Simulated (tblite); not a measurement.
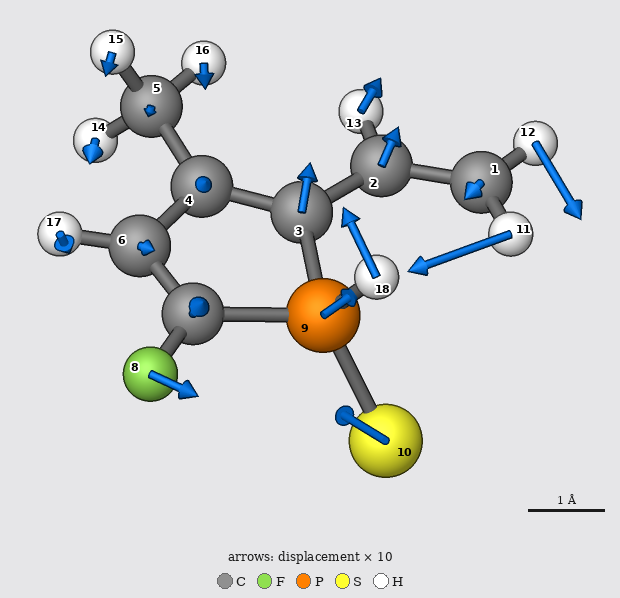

This is a relaxation of C7H8FPS. The starting structure is drawn; blue arrows show the displacements, 10 times their true length. The two geometries are superimposed by the best rigid fit.

A ball-and-stick model, seen from a free direction.

The calculation used GFN2-xTB geometry optimisation, gas phase (tblite). 

### What happened in the run?

After 47 geometry steps the energy has fallen by 17.6 kJ/mol. An H atom moves most after the best rigid fit: 0.15 Å. By element the largest moves are H 0.15 Å, S 0.15 Å, F 0.08 Å, P 0.07 Å, C 0.07 Å. Some distances before and after: C–P 1.770 → 1.828 Å, C–C 1.355 → 1.330 Å, C–P 1.805 → 1.826 Å, P–S 1.949 → 1.928 Å. Bond angles that change, for instance: S–P–H 109.0° → 117.7°, C–P–H 108.2° → 102.1°, C–C–C 125.5° → 129.3°. Cost: 0.43 s on 1 thread of Intel(R) Xeon(R) Platinum 8488C (shared host).
